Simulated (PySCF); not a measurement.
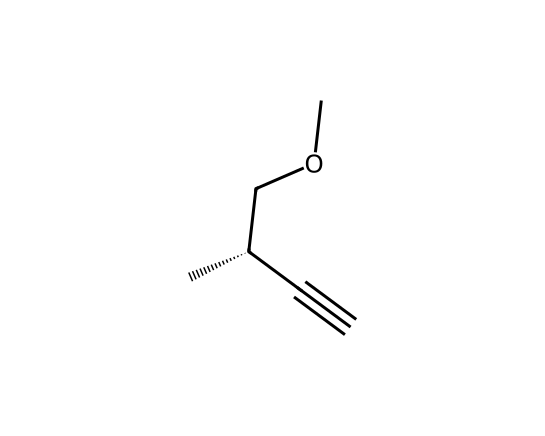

Structural formula above. The geometry was computed by an optimisation with GFN2-xTB. No frequency run is at hand to confirm it as a minimum.

Describe the 3D structure.

The molecule is C₆H₁₀O. Its SMILES string is `C#C[C@H](C)COC`. It has no ring. Among its groups: ether, alkyne. The point group is C1. Coordination: 2 C linear; 4 C tetrahedral; 1 O bent.

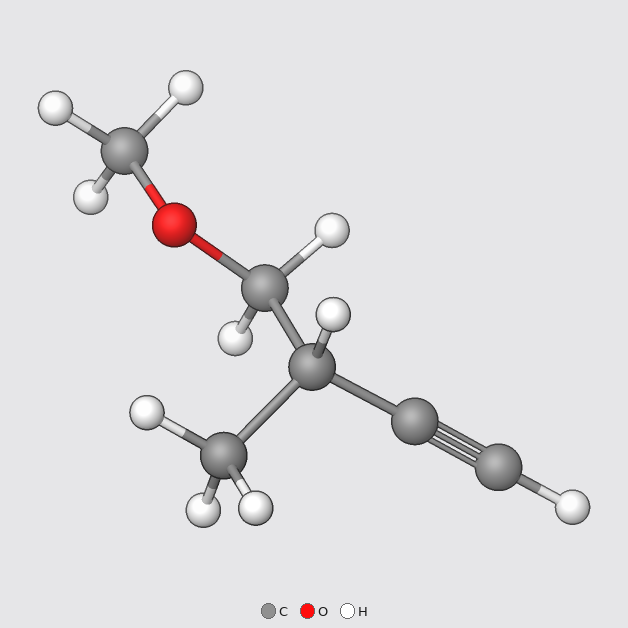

Time and hardware: the TDDFT B3LYP/def2-SVPD run behind this (17 atoms in its input) needed 39 s on one thread (processor not recorded).
